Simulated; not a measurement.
# C8H14In2: what the fields show

```xyz
24

In   -0.9243    1.2707    0.4725
C    -1.2420    1.1633    2.6173
C    -1.4320    2.4992   -1.2437
C    -1.3856   -0.9160   -0.2650
C    -2.4257   -1.5676   -0.4507
In    0.9258   -1.2726   -0.4726
C     1.4127   -2.4923    1.2566
C     1.2739   -1.1941   -2.6144
C     1.3886    0.9181    0.2430
C     2.4055    1.6058    0.4269
H    -0.7580    0.2426    2.9945
H    -0.7907    2.0439    3.1135
H    -2.3249    1.1272    2.8441
H    -1.0635    3.5328   -1.0983
H    -0.9513    2.0614   -2.1389
H    -2.5294    2.5160   -1.3884
H    -3.3347   -2.1361   -0.6133
H     0.9862   -2.0087    2.1557
H     2.5107   -2.5748    1.3714
H     0.9774   -3.5038    1.1436
H     2.3581   -1.1101   -2.8216
H     0.7539   -0.3058   -3.0200
H     0.8758   -2.1055   -3.1005
H     3.2938    2.2064    0.5881
```

Geometry: PBE-D4/def2-SVP; core potentials replace the inner electrons of In.

Computed with RKS PBE0-D4/def2-TZVP.

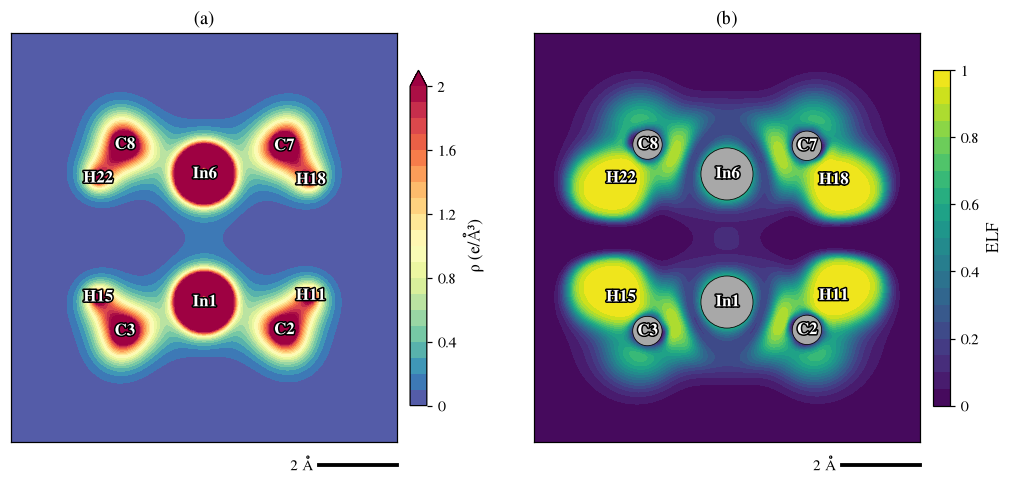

Figure 1. (a) electron density; (b) ELF on the plane of atoms C7, In6 and C8. Grey discs cover the atomic cores in the ELF map.

Describe what can be read from this map.

Answer.
- Atoms in the plane: In, C and H.
- C–In (2.17 Å): the density is about 0.66 e/Å³ at the midpoint; the ELF peaks at about 0.90 in the valence shell of C, 0.7 Å from its nucleus, and drops to about 0.20 between the two atoms.
- C–H (1.11 Å): ρ at the midpoint is about 1.9 e/Å³; the ELF climbs to about 1 towards the hydrogen, as it does in any bond to H; a covalent bond by its length.

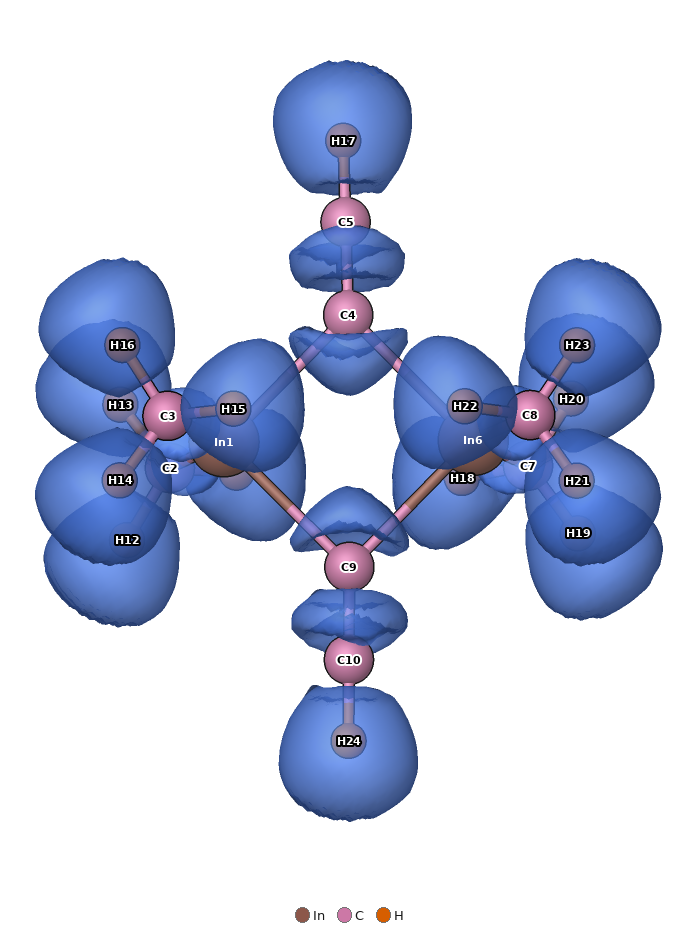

Figure 2. Isosurface of the electron localisation function at 0.8 (blue), seen from one side. Core shells and regions of very low density are left out.

What do the ELF domains correspond to?

Answer. At this value the surface marks out two regions between bonded C–C atoms (shared pairs), 14 regions around hydrogen nuclei, four lobes of the valence shell of C pointing towards In (polar bonds) and two regions wrapped around C (the valence shell of each). Along the contacts the grid gives the following. C–C (1.24 Å): the ELF peaks at about 0.85 between the atoms (a short, multiple covalent bond).

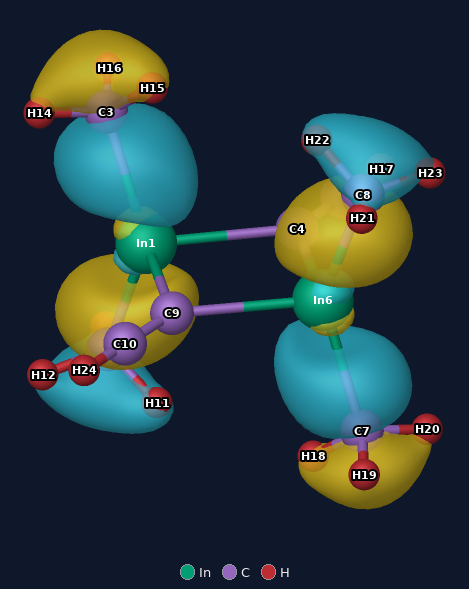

Figure 3. The HOMO−1 at ±0.1 Å⁻³ᐟ² (yellow and cyan are the two phases), seen at a tilt.

Describe this orbital and give its energy.

Answer. By Hirshfeld shares it lies mainly on C3 (about 15 %), C8 (about 15 %), C2 (about 15 %), C7 (about 15 %), In1 (about 10 %) and In6 (about 10 %). Its energy is −7.25 eV.

Cost: the PBE0-D4/def2-TZVP single point behind this (24 atoms in its input) needed 2.9 s (wall time) on one NVIDIA H100 GPU, with 2 threads of AMD EPYC 7R13. The command was `dft run in.yaml --threads 2 --pin off --events-out ev --progress --plain --max-ram 22528MiB --backend cuda --devices 0, --max-vram 18GiB`. The host and GPU were shared with other jobs. The program was a development build.
